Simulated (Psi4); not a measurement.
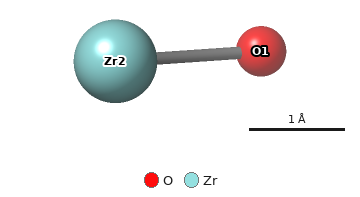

Fig. 1: The structure as given in the input (ball-and-stick view, seen at a tilt; atoms are numbered from 1 in the order of the input). Sticks mark near contacts.

# Energy and gradient calculation of ZrO

ZrO, SMILES [O][Zr], computed with HF/def2-TZVP, RHF, core potentials def2 (Psi4 1.11).

### The input (input.json)
```
{
  "schema_name": "qcschema_input",
  "schema_version": 1,
  "molecule": {
    "schema_name": "qcschema_molecule",
    "schema_version": 2,
    "symbols": ["O", "Zr"],
    "geometry": [0.0, 0.0, 0.0, 0.0, 0.0, 3.23445523],
    "molecular_charge": 0,
    "molecular_multiplicity": 1,
    "fix_symmetry": "c1",
    "fix_com": true,
    "fix_orientation": true
  },
  "driver": "gradient",
  "model": {
    "method": "scf",
    "basis": "def2-TZVP"
  },
  "keywords": {
    "reference": "rhf",
    "puream": true,
    "e_convergence": 1e-09,
    "d_convergence": 1e-08,
    "scf_type": "pk",
    "scf_properties": ["LOWDIN_CHARGES", "WIBERG_LOWDIN_INDICES", "MAYER_INDICES"]
  }
}
```

Command:
```bash
psi4 --qcschema input.json -n 1 --memory 1600MB
```

### Output
```
Psi4 1.11 release

gradient() will perform analytic gradient computation.

   => Loading Basis Set <=

    Name: DEF2-TZVP
    Role: ORBITAL
    Keyword: BASIS

    !!!  WARNING: ECP capability is in beta. Please check occupations closely.  !!!

         ---------------------------------------------------------
                                   SCF
                              RHF Reference
                        1 Threads,   1525 MiB Core
         ---------------------------------------------------------

  ==> Geometry <==

    Molecular point group: c1
    Full point group: C_inf_v

    Geometry (in Bohr), charge = 0, multiplicity = 1:

       Center              X                  Y                   Z               Mass
    ------------   -----------------  -----------------  -----------------  -----------------
         O            0.000000000000     0.000000000000     0.000000000000    15.994914619570
         ZR           0.000000000000     0.000000000000     3.234455230000    89.904697700000

  Running in c1 symmetry.

  Rotational constants: A = ************  B =      0.06400  C =      0.06400 [cm^-1]
  Rotational constants: A = ************  B =   1918.80243  C =   1918.80243 [MHz]
  Nuclear repulsion =   29.680423185205132

  Charge       = 0
  Multiplicity = 1
  Electrons    = 20
  Nalpha       = 10
  Nbeta        = 10

  ==> Algorithm <==

  SCF Algorithm Type is PK.
  DIIS enabled.
  MOM disabled.
  Fractional occupation disabled.
  Guess Type is SAD.
  Energy threshold   = 1.00e-09
  Density threshold  = 1.00e-08
  Integral threshold = 1.00e-12

  ==> Primary Basis <==

  Basis Set: DEF2-TZVP
    Blend: DEF2-TZVP
    Number of shells: 25
    Number of basis functions: 71
    Number of Cartesian functions: 82
    Spherical Harmonics?: true
    Max angular momentum: 3

  Core potential: DEF2-TZVP
    Number of shells: 4
    Number of ECP primitives: 14
    Number of ECP core electrons: 28
    Max angular momentum: 3

  ==> Integral Setup <==

  Using in-core PK algorithm.
   Calculation information:
      Number of atoms:                   2
      Number of AO shells:              25
      Number of primitives:             40
      Number of atomic orbitals:        82
      Number of basis functions:        71

      Integral cutoff                 1.00e-12
      Number of threads:                 1

  Performing in-core PK
  Using 6535692 doubles for integral storage.
  We computed 51975 shell quartets total.
  Whereas there are 52975 unique shell quartets.

  ==> DiskJK: Disk-Based J/K Matrices <==

    J tasked:                  Yes
    K tasked:                  Yes
    wK tasked:                  No
    Memory [MiB]:             1144
    Schwarz Cutoff:          1E-12

  Minimum eigenvalue in the overlap matrix is 4.1557502887E-03.
  Reciprocal condition number of the overlap matrix is 9.4261067904E-04.
    Using symmetric orthogonalization.

  ==> Pre-Iterations <==

  SCF Guess: Superposition of Atomic Densities via on-the-fly atomic UHF (no occupation information).

   -------------------------
    Irrep   Nso     Nmo
   -------------------------
     A         71      71
   -------------------------
    Total      71      71
   -------------------------

  ==> Iterations <==

                        Total Energy        Delta E     RMS |[F,P]|

   @RHF iter SAD:  -120.63681822693394   -1.20637e+02   0.00000e+00
   @RHF iter   1:  -121.02298982839851   -3.86172e-01   1.22911e-02 ADIIS/DIIS
   @RHF iter   2:  -120.23779347184704    7.85196e-01   2.33983e-02 ADIIS/DIIS
   @RHF iter   3:  -121.38342568174029   -1.14563e+00   1.22836e-03 ADIIS/DIIS
   @RHF iter   4:  -121.38701435961356   -3.58868e-03   3.39993e-04 ADIIS/DIIS
   @RHF iter   5:  -121.38755794921143   -5.43590e-04   8.22046e-05 DIIS
   @RHF iter   6:  -121.38764956571275   -9.16165e-05   4.25918e-05 DIIS
   @RHF iter   7:  -121.38767868418111   -2.91185e-05   1.84356e-05 DIIS
   @RHF iter   8:  -121.38768629614253   -7.61196e-06   1.03233e-05 DIIS
   @RHF iter   9:  -121.38768958538103   -3.28924e-06   3.96636e-06 DIIS
   @RHF iter  10:  -121.38769013743104   -5.52050e-07   2.54379e-06 DIIS
   @RHF iter  11:  -121.38769039605481   -2.58624e-07   1.69608e-06 DIIS
   @RHF iter  12:  -121.38769056398768   -1.67933e-07   8.66447e-07 DIIS
   @RHF iter  13:  -121.38769061069567   -4.67080e-08   3.30321e-07 DIIS
   @RHF iter  14:  -121.38769061545233   -4.75666e-09   1.23368e-07 DIIS
   @RHF iter  15:  -121.38769061577592   -3.23595e-10   4.38835e-08 DIIS
   @RHF iter  16:  -121.38769061580545   -2.95302e-11   2.02065e-08 DIIS
   @RHF iter  17:  -121.38769061581303   -7.57439e-12   6.58294e-09 DIIS
  Energy and wave function converged.

  ==> Post-Iterations <==

    Orbital Energies [Eh]
    ---------------------

    Doubly Occupied:

       1A    -20.551543     2A     -2.629372     3A     -1.657848
       4A     -1.593495     5A     -1.593495     6A     -1.164256
       7A     -0.504951     8A     -0.494735     9A     -0.494735
      10A     -0.247409

    Virtual:

      11A      0.011798    12A      0.011798    13A      0.029442
      14A      0.029442    15A      0.037196    16A      0.103738
      17A      0.112391    18A      0.112391    19A      0.139262
      20A      0.201508    21A      0.201508    22A      0.233254
      23A      0.233254    24A      0.236056    25A      0.236056
      26A      0.254657    27A      0.356515    28A      0.676339
      29A      0.750540    30A      0.750540    31A      0.927481
      32A      0.954175    33A      0.972787    34A      0.972787
      35A      0.979977    36A      0.979977    37A      1.025234
      38A      1.025234    39A      1.042315    40A      1.042315
      41A      1.088451    42A      1.088451    43A      1.144628
      44A      1.155609    45A      1.155609    46A      1.234515
      47A      1.835671    48A      1.835671    49A      1.853557
      50A      2.227446    51A      2.227446    52A      2.459209
      53A      3.128605    54A      3.128605    55A      3.354703
      56A      3.820749    57A      5.583190    58A      5.583190
      59A      5.593412    60A      5.593412    61A      5.637605
      62A      5.637605    63A      5.661331    64A      6.772420
      65A      6.772420    66A      7.021407    67A      7.021407
      68A      7.239917    69A     20.339485    70A     44.943788
      71A     72.625243

    Final Occupation by Irrep:
              A
    DOCC [    10 ]
    NA   [    10 ]
    NB   [    10 ]

  @RHF Final Energy:  -121.38769061581303

   => Energetics <=

    Nuclear Repulsion Energy =             29.6804231852051323
    One-Electron Energy =                -240.2725529554554953
    Two-Electron Energy =                  89.2044391544373241
    Total Energy =                       -121.3876906158130282

Computation Completed

Properties will be evaluated at   0.000000,   0.000000,   0.000000 [a0]

Properties computed using the SCF density matrix

 Multipole Moments:

 ------------------------------------------------------------------------------------
     Multipole            Electronic (a.u.)      Nuclear  (a.u.)        Total (a.u.)
 ------------------------------------------------------------------------------------

 L = 1.  Multiply by 2.5417464519 to convert [e a0] to [Debye]
 Dipole X            :         -0.0000004            0.0000000           -0.0000004
 Dipole Y            :          0.0000004            0.0000000            0.0000004
 Dipole Z            :        -37.6285008           38.8134628            1.1849620
 Magnitude           :                                                    1.1849620

 ------------------------------------------------------------------------------------
  Lowdin Charges: (a.u.)
   Center  Symbol    Alpha    Beta     Spin     Total
       1     O     4.21322  4.21322  0.00000 -0.42644
       2    ZR     5.78678  5.78678  0.00000  0.42644

  Total alpha = 10.00000, Total beta = 10.00000, Total charge =  0.00000

  Mayer Bond Indices:

  Irrep: 1 Size: 2 x 2

                 1                   2

    1     0.00000000000000     2.06473042366604
    2     2.06473042366604     0.00000000000000

  Atomic Valences:

 #  #
 Irrep: 1
      1:    2.064730423666044
      2:    2.064730423666044

  Wiberg Bond Indices using Orthogonal Lowdin Orbitals:

  Irrep: 1 Size: 2 x 2

                 1                   2

    1     0.00000000000000     2.94790702988697
    2     2.94790702988697     0.00000000000000

  Atomic Valences:

 #  #
 Irrep: 1
      1:    2.947907029886971
      2:    2.947907029886971

	total time  =          1 seconds =       0.02 minutes

         ------------------------------------------------------------
                                   SCF GRAD
         ------------------------------------------------------------

  ==> Geometry <==

    Molecular point group: c1
    Full point group: C_inf_v

    Geometry (in Bohr), charge = 0, multiplicity = 1:

       Center              X                  Y                   Z               Mass
    ------------   -----------------  -----------------  -----------------  -----------------
         O            0.000000000000     0.000000000000     0.000000000000    15.994914619570
         ZR           0.000000000000     0.000000000000     3.234455230000    89.904697700000

  Nuclear repulsion =   29.680423185205132

  ==> Basis Set <==

  Basis Set: DEF2-TZVP
    Blend: DEF2-TZVP
    Number of shells: 25
    Number of basis functions: 71
    Number of Cartesian functions: 82
    Spherical Harmonics?: true
    Max angular momentum: 3

  Core potential: DEF2-TZVP
    Number of shells: 4
    Number of ECP primitives: 14
    Number of ECP core electrons: 28
    Max angular momentum: 3

  ==> DirectJKGrad: Integral-Direct SCF Gradients <==

    Gradient:                    1
    J tasked:                  Yes
    K tasked:                  Yes
    wK tasked:                  No
    Integrals threads:           1
    Schwarz Cutoff:          1E-12

  -Total Gradient:
     Atom            X                  Y                   Z
    ------   -----------------  -----------------  -----------------
       1       -0.000000005559     0.000000005163    -0.025466862342
       2        0.000000005559    -0.000000005163     0.025466862342

	total time  =          1 seconds =       0.02 minutes

    Psi4 run time: 0:00:01.96
```

### File result.json
```
{
 "driver": "gradient",
 "model": {
  "method": "scf",
  "basis": "def2-TZVP"
 },
 "success": true,
 "return_result": [-5.5589727565279935e-09, 5.163403680546822e-09, -0.025466862341566754, 5.558972756527151e-09, -5.163403680547209e-09, 0.025466862341631424],
 "properties": {
  "calcinfo_nbasis": 71,
  "calcinfo_nmo": 71,
  "calcinfo_nalpha": 10,
  "calcinfo_nbeta": 10,
  "calcinfo_natom": 2,
  "nuclear_repulsion_energy": 29.680423185205132,
  "return_energy": -121.38769061581303,
  "return_gradient": [-5.5589727565279935e-09, 5.163403680546822e-09, -0.025466862341566754, 5.558972756527151e-09, -5.163403680547209e-09, 0.025466862341631424],
  "scf_one_electron_energy": -240.2725529554555,
  "scf_two_electron_energy": 89.20443915443732,
  "scf_dipole_moment": [-3.6165749972408225e-07, 3.779386462910109e-07, 1.184961970467036],
  "scf_total_energy": -121.38769061581303,
  "scf_total_gradient": [-5.5589727565279935e-09, 5.163403680546822e-09, -0.025466862341566754, 5.558972756527151e-09, -5.163403680547209e-09, 0.025466862341631424],
  "scf_iterations": 17
 }
}
```

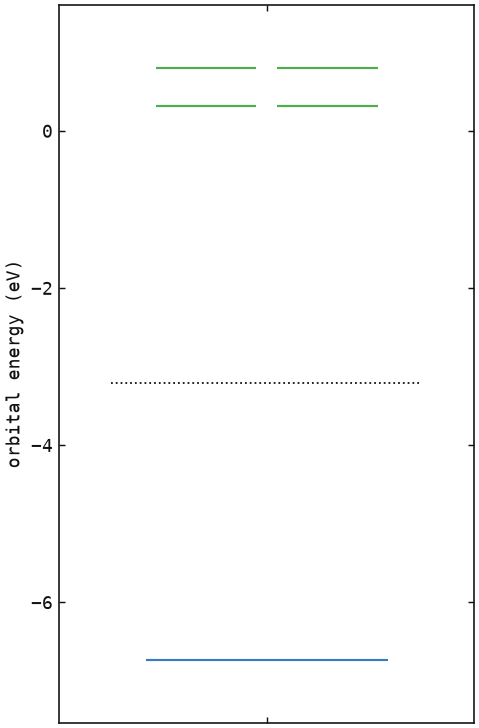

Fig. 2: Orbital energies near the frontier; the dotted line parts filled from empty levels, and levels within 0.02 eV of each other stand side by side. Highest filled −6.73 eV, lowest empty 0.32 eV, 7.05 eV apart.

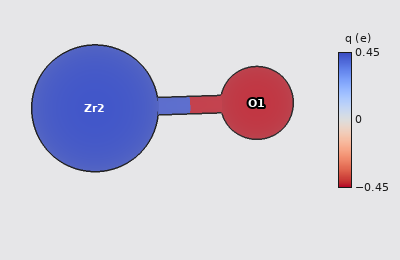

Fig. 3: Löwdin charges, as the colour of each atom (ball-and-stick view, seen at a tilt; atoms are numbered from 1 in the order of the input). By element: O −0.43 and Zr +0.43 e.

### Summary

| quantity | value |
| --- | --- |
| outcome | converged |
| total energy | −121.387691 hartree |
| basis functions | 71 |
| largest force | 1.310 eV/Å |
| HOMO | −6.73 eV |
| LUMO | 0.32 eV |
| dipole moment | 3.01 D |
| hardware | 1 thread of Intel Xeon (Granite Rapids), 64 GiB of memory available, shared host |
| wall time | 2.7 s |
| peak memory | 0.26 GiB |
